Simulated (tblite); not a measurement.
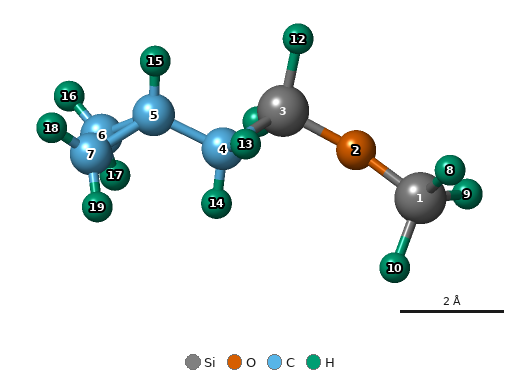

The structure (ball-and-stick view, seen at a tilt; atoms are numbered from 1 in the order of the input). Bond lengths as drawn: C–C 1.50 to 1.51 Å, C–H 1.08 to 1.09 Å, C–Si 1.90 Å, H–Si 1.46 Å and O–Si 1.62 Å.

C₄H₁₂OSi₂: frequency calculation

- system: C₄H₁₂OSi₂, SMILES [SiH3]O[SiH2]CC1CC1
- method: GFN2-xTB harmonic vibrations, gas phase (tblite 0.8.0)

**Input**
```
{"job": {"kind": "ir", "xc": "GFN2-xTB", "basis": "xTB"}, "charge": 0, "multiplicity": 1}
Si     3.727236    -0.594334    -0.018437
O      2.450483     0.394541     0.063886
Si     0.973729     1.037004     0.253613
C     -0.292708    -0.357933     0.513389
C     -1.697365     0.161851     0.693243
C     -2.502573     0.554300    -0.506291
C     -2.874688    -0.668660     0.279350
H      4.054886    -1.001520     1.347358
H      4.786461     0.199697    -0.634263
H      3.353107    -1.746665    -0.838660
H      0.713414     1.783444    -0.977223
H      1.063854     1.905870     1.428290
H     -0.016435    -0.952962     1.388567
H     -0.272753    -1.039388    -0.340344
H     -1.821799     0.773127     1.579418
H     -3.143462     1.420592    -0.444841
H     -2.056175     0.414800    -1.479092
H     -3.770812    -0.640721     0.881230
H     -2.684205    -1.633794    -0.166327
```

The first line tells a small driver script what to run in tblite; the rest is the geometry in Å.

Command:
```bash
OMP_NUM_THREADS=1 python <driver script> task.json out
```

**What the program printed**
```
mode    cm-1     km/mol
  1      18.9      0.16
  2      24.2      0.31
  3      31.4      0.78
  4      55.8      3.18
  5      75.6      0.09
  6     128.7      3.00
  7     214.7      7.11
  8     339.4      4.13
  9     375.3      1.66
 10     471.6     42.76
 11     553.7      5.67
 12     600.6     27.94
 13     605.5     49.90
 14     610.4     67.23
 15     734.4    113.72
 16     752.8    298.83
 17     768.9     31.55
 18     774.8    238.10
 19     778.7    268.68
 20     785.4    396.83
 21     805.8     35.77
 22     824.9    259.45
 23     861.1      3.45
 24     880.5     21.22
 25     973.7     12.60
 26    1004.1      4.43
 27    1063.3      8.11
 28    1068.3      3.33
 29    1101.8     58.51
 30    1110.4    537.53
 31    1116.1    115.31
 32    1158.6      0.13
 33    1203.2      3.51
 34    1240.4     12.70
 35    1263.9      7.84
 36    1394.3     13.44
 37    1442.7      0.05
 38    1472.8      1.21
 39    1495.1      4.01
 40    2234.6    148.64
 41    2244.2    615.23
 42    2256.7     78.72
 43    2258.6    423.92
 44    2283.2    168.34
 45    2945.8     51.82
 46    2968.2     33.25
 47    3037.4     40.22
 48    3083.0     33.19
 49    3085.1      2.50
 50    3089.1     30.08
 51    3105.9     85.09
```

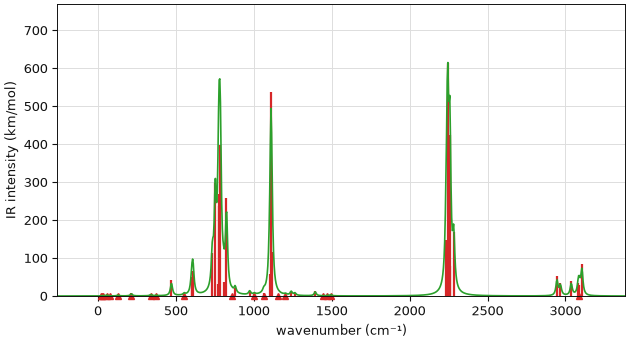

Harmonic infrared spectrum, unscaled: sticks (degenerate modes added up, dark ones marked on the axis) with a Lorentzian envelope of 16 cm⁻¹ full width, scaled to the tallest stick. 51 modes from 19 to 3106 cm⁻¹, none imaginary. The strongest line is at 2244 cm⁻¹ (615 km/mol).

**Summary**

```tsv
quantity	value
outcome	converged
total energy	−606.6532 eV
zero-point energy	89.7400 kcal/mol
hardware	1 CPU thread, shared host
wall time	2.3 s
peak memory	0.18 GiB
```

Hardware used: one thread of Intel Xeon at 2.5 GHz. The machine was shared with other jobs.
